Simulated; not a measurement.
**Computed against measured: atomisation enthalpy at 298 K**

10 molecules holding an element past argon; the atomisation enthalpy at 298 K in kJ/mol, computed less measured. Shapes, held fixed at every level: PBE0-D4/def2-TZVP. Flexible molecules stand in one conformer, not always the lowest. Thermal terms are harmonic and unscaled (PBE/def2-SVP, PBE0-D4/def2-TZVP); the spin-orbit lowering of the free atoms is taken from their spectra. Programs: an electronic-structure code. Measured values: Active Thermochemical Tables, CRC Handbook of Chemistry and Physics, NIST-JANAF tables.

Levels: A = B3LYP-D4/def2-TZVPP; B = wB97M-V/def2-TZVPP; C = wB97X-V/def2-TZVPP.

| molecule | from tabulated heats | A | B | C |
| --- | --- | --- | --- | --- |
| BBr2F (SMILES FB(Br)Br) | 1388 | -24 | -9 | -11 |
| CBrCl2F (bromodichlorofluoromethane) | 1391 | -40 | -1 | -5 |
| CBrF3 (bromofluoroform) | 1719 | -27 | +4 | +6 |
| CH2BrF (bromofluoromethane) | 1556 | -10 | -5 | -3 |
| CHBrF2 (bromodifluoromethane) | 1630 | -15 | +1 | +3 |
| CHI3 (SMILES IC(I)I) | 1004 | +3 | -6 | +7 |
| SiHI3 (triiodosilane) | 1063 | -23 | -21 | +2 |
| C2H3Br (vinyl bromide) | 2126 | -5 | -6 | -11 |
| C3H7Br (2-bromopropane) | 3888 | -10 | -5 | -8 |
| C3H7I (1-iodopropane) | 3813 | -1 | -1 | -2 |

Question: Sum up the errors.

Answer: 
```
              level                    kind  mean error  mean absolute error  worst case
B3LYP-D4/def2-TZVPP           global hybrid       -15.2                 15.8     CBrCl2F
 wB97M-V/def2-TZVPP  range-separated hybrid        -4.9                  5.9       SiHI3
 wB97X-V/def2-TZVPP  range-separated hybrid        -2.2                  5.8       BBr2F
```

On this set wB97X-V/def2-TZVPP has the smallest mean absolute error and B3LYP-D4/def2-TZVPP the largest. B3LYP-D4/def2-TZVPP is too low in 9 of 10; wB97M-V/def2-TZVPP is too low in 8 of 10. The heats of C3H7Br, C3H7I come from older tables and can be uncertain by 10 kJ/mol or more. The molecules' own spin-orbit binding is left out, so errors for heavy halides read too negative. Heats of the atoms come from ATcT where it has them, that of boron, 570 kJ/mol, from recent work. The tabulated values of BBr2F, CHI3, SiHI3 are in doubt (older tables, estimates, or at odds with other calculations) and kept here. Over the 7 molecules whose values aren't doubted the mean absolute errors are A 15.4; B 3.3; C 5.4. The smallest two are near a tie. For atoms past krypton def2 sets carry core potentials with scalar relativity. Relativity is left out for Br. The set is small.

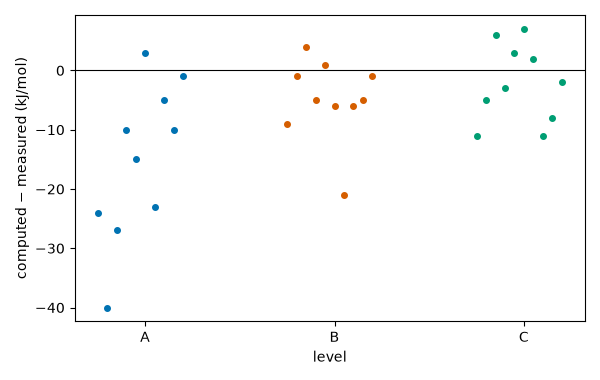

Errors of each level, one point a molecule.

Run times: 40 timed runs behind this (inputs of 4 to 11 atoms) needed 1.1 s to 2.5 min of wall time each (median 4.9 s), on 1 to 4 threads of various Arm Neoverse and Intel Xeon processors (where recorded). Of these: B3LYP-D4/def2-TZVPP single point (10 runs), 1.1 to 5 s each on 2 to 4 threads; wB97X-V/def2-TZVPP single point (10 runs), 1.9 to 9 s each on 2 to 4 threads; wB97M-V/def2-TZVPP single point (10 runs), 2.7 to 14 s each on 2 to 4 threads; PBE0-D4/def2-TZVP vibrational analysis (9 runs), 14 s to 2.5 min each on 2 to 4 threads. Launch command of the longest: `dft run input.yaml --threads 1 --pin off --max-ram 3480MiB --events-out events.jsonl --progress --plain --runs-dir runs`. The times give a sense of scale, and aren't a controlled comparison. Some hosts were shared with other jobs. The program was a development build.
